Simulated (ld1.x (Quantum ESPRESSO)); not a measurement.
## Run report: Pm, pseudopotential generation

System: promethium (Pm, Z = 61), core [Kr], reference valence 4d10 4f4 5s2 5p6 5d1 6s2 6p0, valence charge 25.
Method: RRKJ potential, LDA (PZ), scalar-relativistic, made with ld1.x (Quantum ESPRESSO) 7.5.

## Outcome

| quantity | value |
| --- | --- |
| outcome | ended with an error |
| hardware | 1 CPU thread, shared host |
| wall time | 1.4 s |

## What went wrong

The generator stopped with the message “run_pseudo: Errors in PS-KS equation”. In words: the pseudo-atom solver did not find the valence states with the expected number of nodes, which is the usual sign of a ghost state.

## Input
```
 &input
   title='Pm', zed=61., rel=1, dft='PZ', iswitch=3,
   config='[Xe] 4f4 5d1 6s2 6p0',
   nld=4, rlderiv=2.95, eminld=-11.0, emaxld=5.0, deld=0.04
 /
 &inputp
   pseudotype=2, tm=.false., lloc=-1, rcloc=2.20,
   nlcc=.true., rcore=0.35,
   file_pseudopw='Pm.UPF', file_wfcaegen='ae.wfc', file_wfcncgen='nc.wfc', file_beta='beta', file_chi='chi'
 /
4
5S  1  0   2.00   0.00  2.00  2.00  0.0
5P  2  1   6.00   0.00  2.70  2.70  0.0
4D  3  2  10.00   0.00  0.65  0.65  0.0
4F  4  3   4.00   0.00  1.05  1.05  0.0
 &test
   configts(1)='4d10 4f4 5s2 5p6 5d1 6s2 6p0'
 /
```

Command:
```bash
ld1.x < Pm.in > Pm.out
```

## The program's output
```
     Program LD1 v.7.5
     --------------------------- All-electron run ----------------------------

     Pm
     scalar relativistic calculation

     atomic number is 61.00
     dft =PZ   lsd =0 sic =0 latt =0  beta=0.20 tr2=1.0E-14
     Exchange-correlation= PZ
                           (   1   1   0   0   0   0   0)
     mesh =1259 r(mesh) = 100.89962 a.u. xmin = -7.00 dx = 0.01250
     1 Ry =  13.60569312 eV, c = 137.03599908

     n l     nl                  e(Ry)          e(Ha)          e(eV)
     1 0     1S 1( 2.00)     -3306.4303     -1653.2151    -44986.2759
     2 0     2S 1( 2.00)      -538.0758      -269.0379     -7320.8941
     2 1     2P 1( 6.00)      -480.7816      -240.3908     -6541.3663
     3 0     3S 1( 2.00)      -117.7420       -58.8710     -1601.9615
     3 1     3P 1( 6.00)       -99.7519       -49.8759     -1357.1935
     4 0     4S 1( 2.00)       -23.7804       -11.8902      -323.5488
     4 1     4P 1( 6.00)       -17.8615        -8.9308      -243.0182
     3 2     3D 1(10.00)       -75.0318       -37.5159     -1020.8595
     5 0     5S 1( 2.00)        -3.3322        -1.6661       -45.3365
     5 1     5P 1( 6.00)        -1.8689        -0.9345       -25.4278
     4 2     4D 1(10.00)        -9.4963        -4.7481      -129.2033
     4 3     4F 1( 4.00)        -0.5654        -0.2827        -7.6921
     5 2     5D 1( 1.00)        -0.2191        -0.1096        -2.9816
     6 0     6S 1( 2.00)        -0.2997        -0.1499        -4.0779
     6 1     6P 1( 0.00)        -0.1031        -0.0515        -1.4022

     final scf error:  1.9E-15 reached in  33 iterations

     Etot =  -20026.852276 Ry,  -10013.426138 Ha, -272479.206291 eV

     Ekin =   21357.063825 Ry,   10678.531912 Ha,  290577.656410 eV
     Encl =  -48684.264066 Ry,  -24342.132033 Ha, -662383.156806 eV
     Eh   =    7742.780577 Ry,    3871.390288 Ha,  105345.896444 eV
     Exc  =    -442.432611 Ry,    -221.216306 Ha,   -6019.602339 eV

     normalization and overlap integrals

     s(1S/1S) =  1.000000  <r> =   0.0232  <r2> =    0.0007  r(max) =   0.0148
     s(2S/2S) =  1.000000  <r> =   0.0990  <r2> =    0.0116  r(max) =   0.0843
     s(2P/2P) =  1.000000  <r> =   0.0871  <r2> =    0.0093  r(max) =   0.0673
     s(3S/3S) =  1.000000  <r> =   0.2609  <r2> =    0.0777  r(max) =   0.2379
     s(3P/3P) =  1.000000  <r> =   0.2590  <r2> =    0.0778  r(max) =   0.2350
     s(4S/4S) =  1.000000  <r> =   0.5923  <r2> =    0.3960  r(max) =   0.5497
     s(4P/4P) =  1.000000  <r> =   0.6267  <r2> =    0.4468  r(max) =   0.5779
     s(3D/3D) =  1.000000  <r> =   0.2364  <r2> =    0.0658  r(max) =   0.1924
     s(5S/5S) =  1.000000  <r> =   1.4151  <r2> =    2.2527  r(max) =   1.2701
     s(5P/5P) =  1.000000  <r> =   1.6512  <r2> =    3.0977  r(max) =   1.4393
     s(4D/4D) =  1.000000  <r> =   0.6852  <r2> =    0.5446  r(max) =   0.6000
     s(4F/4F) =  1.000000  <r> =   0.9586  <r2> =    1.2123  r(max) =   0.6229
     s(5D/5D) =  1.000000  <r> =   2.8602  <r2> =    9.9884  r(max) =   2.0681
     s(6S/6S) =  1.000000  <r> =   4.1112  <r2> =   19.1793  r(max) =   3.4960
     s(6P/6P) =  1.000000  <r> =   5.6667  <r2> =   36.8532  r(max) =   4.7191

     ------------------------ End of All-electron run ------------------------

     --------------------- Generating NC pseudopotential ---------------------

      Generating local potential from pseudized AE potential:
      Matching radius rcloc =   2.2000

      Local pseudo, rcloc= 2.201 Estimated cut-off energy=     5.15 Ry

      Computing core charge for nlcc:

       r > 0.35 : true rho core
       r < 0.35 : rho core = a sin(br)/r    a= 178.10  b=   7.26

      Integrated core pseudo-charge :  21.83

      Wfc   5S  rcut= 1.992  Estimated cut-off energy=       33.48 Ry
      This function has    0 nodes for 0 < r <    1.992

      Wfc   5P  rcut= 2.689  Estimated cut-off energy=       25.59 Ry
      This function has    0 nodes for 0 < r <    2.689

      Wfc   4D  rcut= 0.647  Estimated cut-off energy=      552.23 Ry
      This function has    0 nodes for 0 < r <    0.647

      Wfc   4F  rcut= 1.040  Estimated cut-off energy=      272.77 Ry
      This function has    0 nodes for 0 < r <    1.040

     ------------------- End of pseudopotential generation -------------------

     --------------------------- All-electron run ----------------------------

     Pm
     scalar relativistic calculation

     atomic number is 61.00
     dft =PZ   lsd =0 sic =0 latt =0  beta=0.20 tr2=1.0E-14
     Exchange-correlation= PZ
                           (   1   1   0   0   0   0   0)
     mesh =1259 r(mesh) = 100.89962 a.u. xmin = -7.00 dx = 0.01250
     1 Ry =  13.60569312 eV, c = 137.03599908

     n l     nl                  e(Ry)          e(Ha)          e(eV)
     1 0     1S 1( 2.00)     -3306.4303     -1653.2151    -44986.2759
     2 0     2S 1( 2.00)      -538.0758      -269.0379     -7320.8941
     2 1     2P 1( 6.00)      -480.7816      -240.3908     -6541.3663
     3 0     3S 1( 2.00)      -117.7420       -58.8710     -1601.9615
     3 1     3P 1( 6.00)       -99.7519       -49.8759     -1357.1935
     4 0     4S 1( 2.00)       -23.7804       -11.8902      -323.5488
     4 1     4P 1( 6.00)       -17.8615        -8.9308      -243.0182
     3 2     3D 1(10.00)       -75.0318       -37.5159     -1020.8595
     5 0     5S 1( 2.00)        -3.3322        -1.6661       -45.3365
     5 1     5P 1( 6.00)        -1.8689        -0.9345       -25.4278
     4 2     4D 1(10.00)        -9.4963        -4.7481      -129.2033
     4 3     4F 1( 4.00)        -0.5654        -0.2827        -7.6921
     5 2     5D 1( 1.00)        -0.2191        -0.1096        -2.9816
     6 0     6S 1( 2.00)        -0.2997        -0.1499        -4.0779
     6 1     6P 1( 0.00)        -0.1031        -0.0515        -1.4022

     final scf error:  1.9E-15 reached in  33 iterations

     Etot =  -20026.852276 Ry,  -10013.426138 Ha, -272479.206291 eV

     Ekin =   21357.063825 Ry,   10678.531912 Ha,  290577.656410 eV
     Encl =  -48684.264066 Ry,  -24342.132033 Ha, -662383.156806 eV
     Eh   =    7742.780577 Ry,    3871.390288 Ha,  105345.896444 eV
     Exc  =    -442.432611 Ry,    -221.216306 Ha,   -6019.602339 eV

     normalization and overlap integrals

     s(1S/1S) =  1.000000  <r> =   0.0232  <r2> =    0.0007  r(max) =   0.0148
     s(2S/2S) =  1.000000  <r> =   0.0990  <r2> =    0.0116  r(max) =   0.0843
     s(2P/2P) =  1.000000  <r> =   0.0871  <r2> =    0.0093  r(max) =   0.0673
     s(3S/3S) =  1.000000  <r> =   0.2609  <r2> =    0.0777  r(max) =   0.2379
     s(3P/3P) =  1.000000  <r> =   0.2590  <r2> =    0.0778  r(max) =   0.2350
     s(4S/4S) =  1.000000  <r> =   0.5923  <r2> =    0.3960  r(max) =   0.5497
     s(4P/4P) =  1.000000  <r> =   0.6267  <r2> =    0.4468  r(max) =   0.5779
     s(3D/3D) =  1.000000  <r> =   0.2364  <r2> =    0.0658  r(max) =   0.1924
     s(5S/5S) =  1.000000  <r> =   1.4151  <r2> =    2.2527  r(max) =   1.2701
     s(5P/5P) =  1.000000  <r> =   1.6512  <r2> =    3.0977  r(max) =   1.4393
     s(4D/4D) =  1.000000  <r> =   0.6852  <r2> =    0.5446  r(max) =   0.6000
     s(4F/4F) =  1.000000  <r> =   0.9586  <r2> =    1.2123  r(max) =   0.6229
     s(5D/5D) =  1.000000  <r> =   2.8602  <r2> =    9.9884  r(max) =   2.0681
     s(6S/6S) =  1.000000  <r> =   4.1112  <r2> =   19.1793  r(max) =   3.4960
     s(6P/6P) =  1.000000  <r> =   5.6667  <r2> =   36.8532  r(max) =   4.7191

     ------------------------ End of All-electron run ------------------------

     Computing logarithmic derivative in   2.95322
     Message from routine compute phi:
     negative determinant

      ld=  -0.187895 f2ae  0.080371 faenor  0.581347

       Warning: n=3, l=2 expected 0 nodes, found 1
       Setting wfc to zero for this iteration
       (This warning will only be printed once per wavefunction)

       Warning: n=2, l=1 expected 0 nodes, found 1
       Setting wfc to zero for this iteration
       (This warning will only be printed once per wavefunction)

       Warning: n=4, l=3 expected 0 nodes, found 1
       Setting wfc to zero for this iteration
       (This warning will only be printed once per wavefunction)

       Warning: n=1, l=0 expected 0 nodes, found 1
       Setting wfc to zero for this iteration
       (This warning will only be printed once per wavefunction)

       Warning: n=4, l=2 expected 1 nodes, found 2
       Setting wfc to zero for this iteration
       (This warning will only be printed once per wavefunction)

       Warning: n=2, l=0 expected 1 nodes, found 2
       Setting wfc to zero for this iteration
       (This warning will only be printed once per wavefunction)

 %%%%%%%%%%%%%%%%%%%%%%%%%%%%%%%%%%%%%%%%%%%%%%%%%%%%%%%%%%%%%%%%%%%%%%%%%%%%%%
     Error in routine run_pseudo (1):
     Errors in PS-KS equation
 %%%%%%%%%%%%%%%%%%%%%%%%%%%%%%%%%%%%%%%%%%%%%%%%%%%%%%%%%%%%%%%%%%%%%%%%%%%%%%

     stopping ...
```

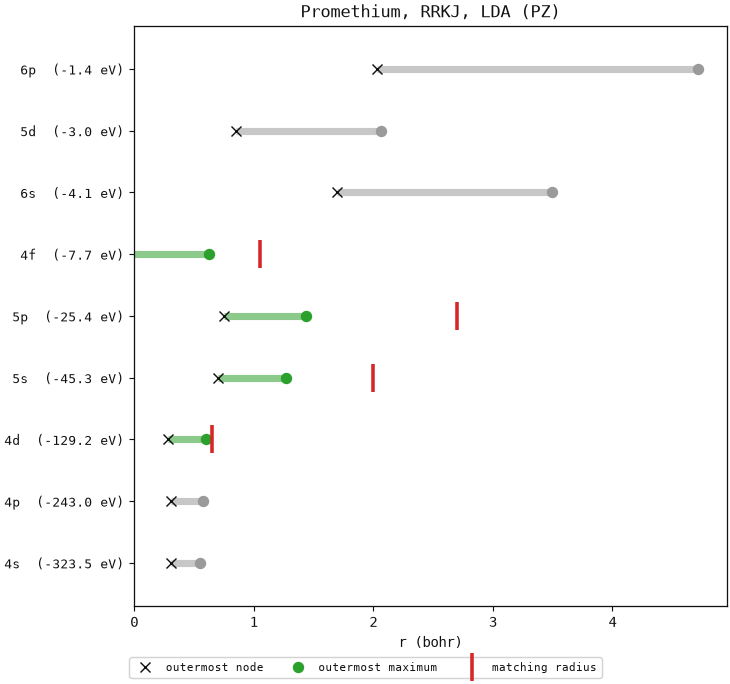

Fig. 1: Outer shells of the all-electron reference atom: each bar runs from the outermost node (or the nucleus) to the outermost maximum of u(r); the tick is the radius chosen for the pseudo-wave. Shells without a tick have no pseudo-wave of their own. Levels, nodes and maxima are from ld1.x, scalar-relativistic.

- Radii against the shells: 4d: 0.65 bohr, outside the maximum; 5s: 2.00 bohr, outside the maximum; 5p: 2.70 bohr, outside the maximum; 4f: 1.05 bohr, outside the maximum.
